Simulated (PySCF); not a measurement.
# C₈H₁₃Cl: what the fields show

Input file:

```
{"job": {"kind": "nmr", "xc": "PBE0", "basis": "pcSseg-1"}, "charge": 0, "multiplicity": 1}
C     -3.164703     0.283662    -0.695956
C     -2.158762     0.114581     0.140718
C     -0.719543     0.055875    -0.274171
C     -0.081309    -1.275794     0.135654
C      1.369047    -1.340705    -0.333299
C      2.170698    -0.186217     0.259838
C      1.545159     1.153510    -0.119987
C      0.084028     1.225166     0.304698
Cl    -0.009519     1.235189     2.095268
H     -3.010710     0.395612    -1.757447
H     -4.186753     0.313889    -0.359239
H     -2.337976     0.004481     1.201197
H     -0.662549     0.153008    -1.365034
H     -0.120136    -1.371604     1.222209
H     -0.655702    -2.097235    -0.297069
H      1.403354    -1.285614    -1.424580
H      1.811426    -2.291975    -0.031495
H      2.188308    -0.277875     1.347071
H      3.201267    -0.219880    -0.098123
H      2.101421     1.972708     0.339892
H      1.586271     1.284824    -1.204469
H     -0.363730     2.173779    -0.006431
```

Run with:

```sh
OMP_NUM_THREADS=1 python probes_run.py task.json out
```

Geometry: GFN2-xTB.

The calculation used PBE0/pcSseg-1, SCF density, gas phase, non-relativistic (PySCF 2.14.0).

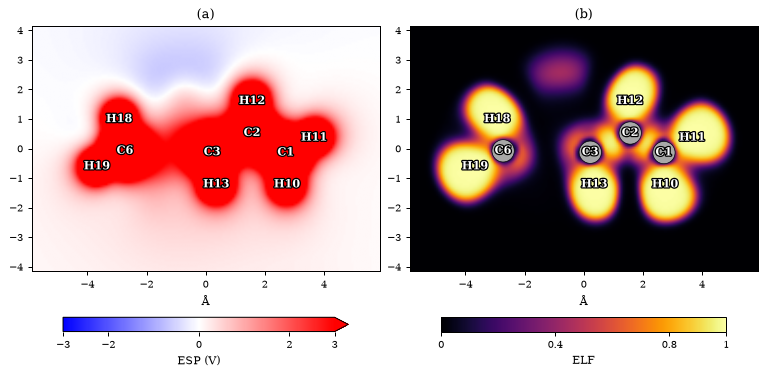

Figure 1. (a) molecular electrostatic potential; (b) electron localisation function on the plane of atoms C1, C2 and H12. Grey discs cover the atomic cores in the ELF map.

**Read the bonding off the picture.**

- Atoms in the plane: C and H.
- C–C (1.32 Å): the ELF peaks at about 0.90 between the atoms (a multiple bond).
- C–H (1.08 Å): the ELF climbs to about 1 towards the hydrogen, as it does in any bond to H; a covalent bond by its length.
- C–C (1.50 Å): the ELF peaks at about 0.95 between the atoms: a covalent bond.
- In this plane, outside the dense part of the molecule, the potential is most negative (−0.6 V) near Cl9, which lies off the plane.

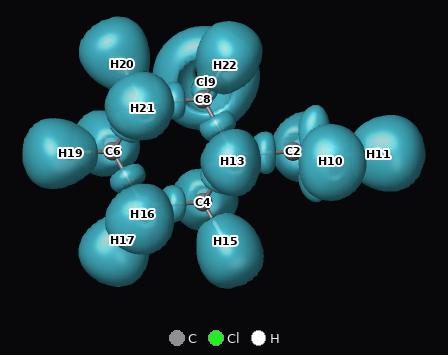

Figure 2. Isosurface of the ELF at 0.8 (cyan), seen across its widest extent. Only the valence region is drawn (cores and ρ < 0.01 e/Å³ removed).

**Identify the bonds, lone pairs and shells in this picture.**

The surface consists of eight regions between bonded C–C atoms (shared pairs), one region between bonded C–Cl atoms (shared pairs), 13 regions around hydrogen nuclei and one ring or bowl of non-bonding electrons around Cl. Along the contacts the grid gives the following. C–Cl (1.79 Å): the ELF peaks at about 0.85 between the atoms (a covalent bond).

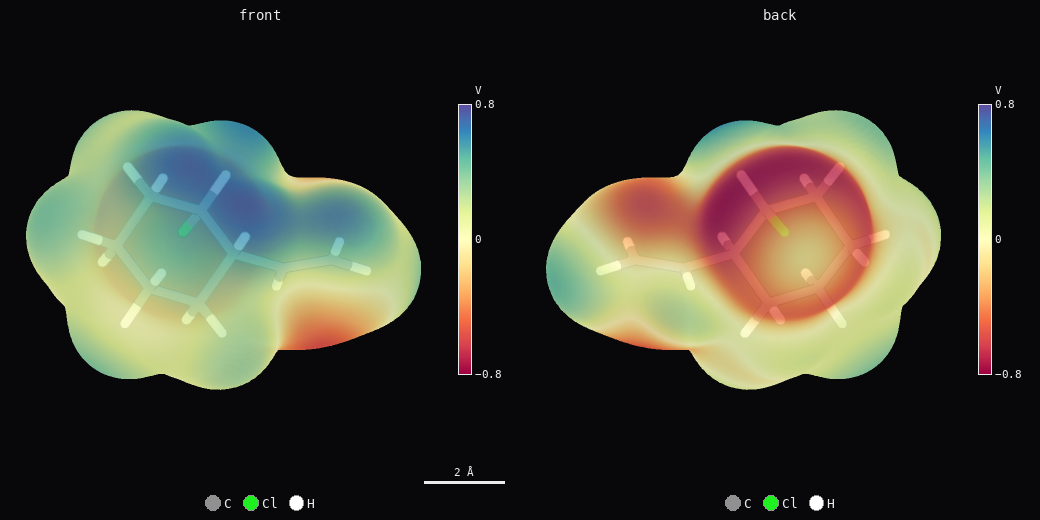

Figure 3. The electrostatic potential painted on the density surface at 0.001 e/bohr³, seen from the front and from behind; red is negative and blue positive.

**Describe the electrostatic potential map.**

The most negative region (about −0.7 V) lies over Cl9, the most positive (about +0.7 V) over H13 and H21.

**How polar is the molecule by this calculation?**

Its dipole moment is 1.99 D.

Cost: the PBE0/pcSseg-1 NMR shielding run behind this (22 atoms in its input) took 1.9 min (wall time) on one thread of Intel Xeon at 2.7 GHz, with a peak memory of 1 GiB. The host was shared with other jobs.
